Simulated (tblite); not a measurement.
# One shape, several levels: doublet C2H6OS+

Aim: a comparison of 3 runs (IPEA1-xTB, GFN2-xTB, GFN1-xTB) of doublet C2H6OS+. 

The calculation is run with tblite 0.8.0.

13 further runs of the same task are left out: 13 set aside as unsound or not needed.

## 1. The structure to begin with

C2H6OS+: 10 atoms, total charge +1, spin state doublet. SMILES of the parent species: `CS(C)=O`. The shape is that of a GFN2-xTB optimisation. That shape belongs to the parent species and isn't relaxed for this state.

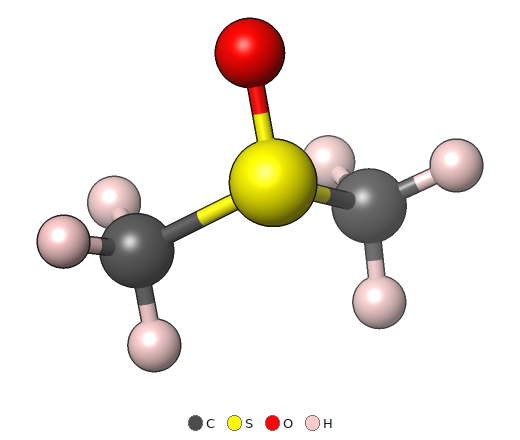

The structure, seen from a chosen angle (carbon dark grey, sulfur yellow, oxygen red, hydrogen pink).

## 2. Energy and forces at IPEA1-xTB (run 1)

Contents of xtb_job.py:

```python
# IPEA1-xTB energy and gradient with ASE
import json
import numpy as np
from ase import Atom, Atoms
from tblite.ase import TBLite
from ase.units import kJ, mol as mol_
from ase.units import Debye

molecule = Atoms([
    Atom("C", (-0.552660, 1.037760, -0.719450)),
    Atom("S", (0.389890, -0.549900, -0.854150)),
    Atom("C", (0.689940, -0.700900, 0.965890)),
    Atom("O", (-0.597940, -1.575210, -1.183640)),
    Atom("H", (-0.896530, 1.299410, -1.714730)),
    Atom("H", (-1.404890, 0.899740, -0.063760)),
    Atom("H", (0.112120, 1.805710, -0.341660)),
    Atom("H", (-0.257010, -0.695060, 1.492080)),
    Atom("H", (1.318930, 0.122760, 1.282920)),
    Atom("H", (1.198160, -1.644290, 1.136500)),
])
start = molecule.get_positions()

molecule.calc = TBLite(
    method="IPEA1-xTB",
    charge=1,
    multiplicity=2,
    accuracy=0.1,
    spin_polarization=1.0,
)
print(f"Potential energy: {molecule.get_potential_energy() / (kJ / mol_):.6f} kJ/mol")
print(f"Dipole: {np.linalg.norm(molecule.get_dipole_moment()) / Debye:.4f} D")
print("Charges:", np.round(molecule.get_charges(), 4))
print("Forces (eV/angstrom):")
for a, F in zip(molecule, molecule.get_forces()):
    print(f"{a.symbol:<2} {F[0]:11.6f} {F[1]:11.6f} {F[2]:11.6f}")
json.dump(dict(energy=molecule.get_potential_energy(), forces=molecule.get_forces().tolist(), dipole=molecule.get_dipole_moment().tolist(), charges=molecule.get_charges().tolist(),
               symbols=molecule.get_chemical_symbols(), start=start.tolist(), final=molecule.positions.tolist()), open("results.json", "w"))
```

The run is started by

```console
python xtb_job.py
```

The program printed:

```text
------------------------------------------------------------
  cycle        total energy    energy error   density error
------------------------------------------------------------
      1     -15.77104369778  -1.5962796E+01   3.8435967E-01
      2     -15.80697236013  -3.5928662E-02   2.1890098E-01
      3     -15.93256001388  -1.2558765E-01   1.9963625E-01
      4     -16.12021623055  -1.8765622E-01   3.0301097E-02
      5     -16.12581218307  -5.5959525E-03   7.5512451E-03
      6     -16.12573783210   7.4350975E-05   4.1005639E-03
      7     -16.12585024892  -1.1241682E-04   1.0189702E-03
      8     -16.12585396857  -3.7196555E-06   3.0480267E-04
      9     -16.12585401466  -4.6085518E-08   5.4246981E-05
     10     -16.12585403101  -1.6348835E-08   3.0321285E-05
     11     -16.12585403502  -4.0149430E-09   9.8020778E-06
     12     -16.12585403534  -3.1624126E-10   8.0474857E-07
------------------------------------------------------------

 total:                                   0.025 sec
Potential energy: -42338.423944 kJ/mol
Dipole: 1.8006 D
Charges: [-0.0047  0.4392 -0.0047 -0.1168  0.112   0.1203  0.1112  0.1204  0.1111
  0.1121]
Forces (eV/angstrom):
C     0.384167    0.468350   -1.018447
S    -2.775376    0.330793    2.376454
C     1.109549   -0.489375   -0.094341
O     1.097119    0.378011   -0.419343
H     0.032910   -0.031638   -0.122150
H     0.141331   -0.571734    0.097740
H     0.228925   -0.149024   -0.008850
H    -0.334966    0.051334   -0.493968
H     0.052034    0.096683   -0.245085
H     0.064306   -0.083401   -0.072009
```

It took 0.47 s on 1 thread of Intel Xeon at 2.50GHz (Skylake/Cascade Lake), shared host.

## 3. Energy and forces at GFN2-xTB (run 2)

Contents of xtb_job.py:

```python
"""GFN2-xTB energy and gradient"""
import json
import numpy as np
from tblite.interface import Calculator
from tblite.interface import symbols_to_numbers

geometry = """
C     -0.552660     1.037760    -0.719450
S      0.389890    -0.549900    -0.854150
C      0.689940    -0.700900     0.965890
O     -0.597940    -1.575210    -1.183640
H     -0.896530     1.299410    -1.714730
H     -1.404890     0.899740    -0.063760
H      0.112120     1.805710    -0.341660
H     -0.257010    -0.695060     1.492080
H      1.318930     0.122760     1.282920
H      1.198160    -1.644290     1.136500
"""
lines = [l.split() for l in geometry.strip().splitlines()]
symbols = [l[0] for l in lines]
numbers = np.array(symbols_to_numbers(symbols))
positions = np.array([l[1:4] for l in lines], float) / 0.52917721

xtb = Calculator("GFN2-xTB", numbers, positions, charge=1, uhf=1)
xtb.set("accuracy", 0.1)
sp = xtb.singlepoint()

print(f"E(total): {sp.get('energy') * 27.211386:.8f} eV")
eps = np.atleast_2d(sp.get("orbital-energies")) * 27.211386
occ = np.atleast_2d(sp.get("orbital-occupations"))
filled = occ.sum(axis=0) if eps.shape[0] == 1 else occ[0]
homo = np.nonzero(filled > 0.5)[0].max()
print("  MO   occupation   energy/eV")
for i in range(max(0, homo - 4), min(eps.shape[1], homo + 5)):
    print(f"{i + 1:4d} {filled[i]:10.4f} {eps[0, i]:12.4f}")
mu = sp.get("dipole") * 2.541746
print(f"Dipole moment: {np.linalg.norm(mu):.4f} D, components " + " ".join(f"{c:.4f}" for c in mu))
q = sp.get("charges")
g = sp.get("gradient")
print("atom     charge      dE/dx        dE/dy        dE/dz   (Eh/bohr)")
for i, s in enumerate(symbols):
    print(f"{s:<2}{i + 1:<3} {q[i]:9.4f} {g[i, 0]:12.7f} {g[i, 1]:12.7f} {g[i, 2]:12.7f}")
print(f"gradient norm {np.linalg.norm(g):.6f} Eh/bohr")
out = {k: np.asarray(sp.get(k)).tolist() for k in ("energy", "gradient", "charges", "dipole", "orbital-energies", "orbital-occupations")}
out.update(symbols=symbols, positions=(positions * 0.529177210903).tolist())
json.dump(out, open("results.json", "w"))
```

The run is started by

```console
python xtb_job.py
```

The program printed:

```text
------------------------------------------------------------
  cycle        total energy    energy error   density error
------------------------------------------------------------
      1     -14.03383953026  -1.4169783E+01   2.3109488E-01
      2     -14.11351623687  -7.9676707E-02   9.1169415E-02
      3     -14.11488803683  -1.3718000E-03   3.8890658E-02
      4     -14.11468471189   2.0332494E-04   1.2904591E-02
      5     -14.11529473628  -6.1002439E-04   4.5500103E-03
      6     -14.11529660521  -1.8689362E-06   2.1517227E-03
      7     -14.11530067908  -4.0738719E-06   7.0272982E-04
      8     -14.11530319760  -2.5185112E-06   1.5508808E-04
      9     -14.11530322339  -2.5792243E-08   1.0209079E-04
     10     -14.11530324937  -2.5986195E-08   2.1239105E-05
     11     -14.11530324883   5.4781069E-10   1.3719920E-05
     12     -14.11530325008  -1.2492603E-09   2.5492146E-06
     13     -14.11530325008  -4.9276139E-12   1.1763514E-06
------------------------------------------------------------

 total:                                   0.009 sec
E(total): -384.09696524 eV
  MO   occupation   energy/eV
   9     2.0000     -18.9968
  10     2.0000     -18.9151
  11     2.0000     -18.7067
  12     2.0000     -17.6775
  13     1.0000     -16.9798
  14     0.0000     -11.3277
  15     0.0000     -10.4300
  16     0.0000      -8.1076
  17     0.0000      -6.0258
Dipole moment: 2.6402 D, components 2.3356 1.0579 -0.6299
atom     charge      dE/dx        dE/dy        dE/dz   (Eh/bohr)
C 1     -0.1918   -0.0056269    0.0011266    0.0133884
S 2      0.8574    0.0320910    0.0040788   -0.0192811
C 3     -0.1919   -0.0107171    0.0074222    0.0073418
O 4     -0.3393   -0.0183938   -0.0136768   -0.0005371
H 5      0.1425    0.0025149   -0.0037186    0.0010337
H 6      0.1552    0.0011284    0.0028222   -0.0002127
H 7      0.1350   -0.0012596   -0.0004382    0.0006419
H 8      0.1553    0.0028317    0.0010627    0.0013139
H 9      0.1348   -0.0013590   -0.0002826    0.0004500
H 10     0.1427   -0.0012095    0.0016037   -0.0041387
gradient norm 0.049465 Eh/bohr
```

It took 0.35 s on 1 thread of Intel Xeon at 2.50GHz (Skylake/Cascade Lake), shared host.

## 4. Energy and forces at GFN1-xTB (run 3)

Contents of input.xyz:

```xyz
10
start geometry
C     -0.552660     1.037760    -0.719450
S      0.389890    -0.549900    -0.854150
C      0.689940    -0.700900     0.965890
O     -0.597940    -1.575210    -1.183640
H     -0.896530     1.299410    -1.714730
H     -1.404890     0.899740    -0.063760
H      0.112120     1.805710    -0.341660
H     -0.257010    -0.695060     1.492080
H      1.318930     0.122760     1.282920
H      1.198160    -1.644290     1.136500
```

Contents of run.py:

```python
import json
import numpy as np
from tblite.interface import Calculator
from tblite.interface import symbols_to_numbers

symbols = list(map(str, np.loadtxt("input.xyz", skiprows=2, usecols=0, dtype=str, ndmin=1)))
numbers = np.array(symbols_to_numbers(symbols))
positions = np.loadtxt("input.xyz", skiprows=2, usecols=(1, 2, 3), ndmin=2) / 0.52917721

calculator = Calculator("GFN1-xTB", numbers, positions, charge=1, uhf=1)
calculator.set("accuracy", 0.1)
wfn = calculator.singlepoint()

print(f"Energy: {wfn.get('energy') * 627.5095:.8f} kcal/mol")
eps = np.atleast_2d(wfn.get("orbital-energies")) * 27.211386
occ = np.atleast_2d(wfn.get("orbital-occupations"))
filled = occ.sum(axis=0) if eps.shape[0] == 1 else occ[0]
homo = np.nonzero(filled > 0.5)[0].max()
print("  MO   occupation   energy/eV")
for i in range(max(0, homo - 4), min(eps.shape[1], homo + 5)):
    print(f"{i + 1:4d} {filled[i]:10.4f} {eps[0, i]:12.4f}")
mu = wfn.get("dipole") * 2.541746
print(f"Dipole moment: {np.linalg.norm(mu):.4f} D, components " + " ".join(f"{c:.4f}" for c in mu))
q = wfn.get("charges")
g = wfn.get("gradient")
print("atom     charge      dE/dx        dE/dy        dE/dz   (Eh/bohr)")
for i, s in enumerate(symbols):
    print(f"{s:<2}{i + 1:<3} {q[i]:9.4f} {g[i, 0]:12.7f} {g[i, 1]:12.7f} {g[i, 2]:12.7f}")
print(f"gradient norm {np.linalg.norm(g):.6f} Eh/bohr")
out = {k: np.asarray(wfn.get(k)).tolist() for k in ("energy", "gradient", "charges", "dipole", "orbital-energies", "orbital-occupations")}
out.update(symbols=symbols, positions=(positions * 0.529177210903).tolist())
json.dump(out, open("results.json", "w"))
```

The run is started by

```console
python run.py
```

The program printed:

```text
------------------------------------------------------------
  cycle        total energy    energy error   density error
------------------------------------------------------------
      1     -14.88501360945  -1.5020299E+01   5.7074598E-01
      2     -14.92368280943  -3.8669200E-02   3.3778520E-01
      3     -15.03366409214  -1.0998128E-01   3.0886532E-01
      4     -15.23181808541  -1.9815399E-01   4.0055378E-02
      5     -15.23503569023  -3.2176048E-03   1.4368320E-02
      6     -15.23510974241  -7.4052182E-05   5.2153683E-03
      7     -15.23521738862  -1.0764620E-04   2.4549423E-03
      8     -15.23523141945  -1.4030835E-05   3.4292677E-04
      9     -15.23523188229  -4.6284140E-07   3.1307704E-05
     10     -15.23523188579  -3.4962451E-09   1.9019130E-05
     11     -15.23523188616  -3.6812331E-10   1.0232532E-05
     12     -15.23523188642  -2.6001956E-10   2.4169238E-07
------------------------------------------------------------

 total:                                   0.014 sec
Energy: -9560.25274343 kcal/mol
  MO   occupation   energy/eV
   9     2.0000     -21.0542
  10     2.0000     -21.0286
  11     2.0000     -20.7701
  12     1.9999     -19.9925
  13     1.0001     -19.5318
  14     0.0000     -13.7319
  15     0.0000     -13.6922
  16     0.0000     -11.0906
  17     0.0000     -10.2189
Dipole moment: 2.6118 D, components 1.8798 1.7615 0.4299
atom     charge      dE/dx        dE/dy        dE/dz   (Eh/bohr)
C 1      0.0253   -0.0085171    0.0001344    0.0189283
S 2      0.3919    0.0315281   -0.0178410   -0.0414634
C 3      0.0254   -0.0161416    0.0099592    0.0094637
O 4     -0.2057   -0.0080479   -0.0000304    0.0059053
H 5      0.1350    0.0019161   -0.0020201    0.0030845
H 6      0.1353    0.0007980    0.0072215   -0.0014001
H 7      0.1114   -0.0037541    0.0005760    0.0001835
H 8      0.1351    0.0058877    0.0007157    0.0047034
H 9      0.1114   -0.0019637   -0.0019020    0.0025540
H 10     0.1350   -0.0017057    0.0031867   -0.0019591
gradient norm 0.064699 Eh/bohr
```

It took 0.36 s on 1 thread of Intel Xeon at 2.50GHz (Skylake/Cascade Lake), shared host.

## 5. All runs side by side

| run | level | spin polarization | energy (Eh) | largest force (eV/Å) | wall time |
| --- | --- | --- | --- | --- | --- |
| 1 | IPEA1-xTB | 1 | -16.125854 | 3.669 | 0.47 s |
| 2 | GFN2-xTB | – | -14.115303 | 1.937 | 0.35 s |
| 3 | GFN1-xTB | – | -15.235232 | 2.831 | 0.36 s |

## 6. Summary of results

| quantity | value |
| --- | --- |
| run 3: total energy | -15.23523 Eh |
| run 3: HOMO energy (as the program lists it) | -19.53 eV |
| run 3: LUMO energy (as the program lists it) | -13.73 eV |
| run 3: largest force on an atom | 2.831 eV/Å |

In words: Force-field and semi-empirical energies have zeros of their own, so their totals don't compare. All runs together took 1.2 s, the longest 0.47 s.
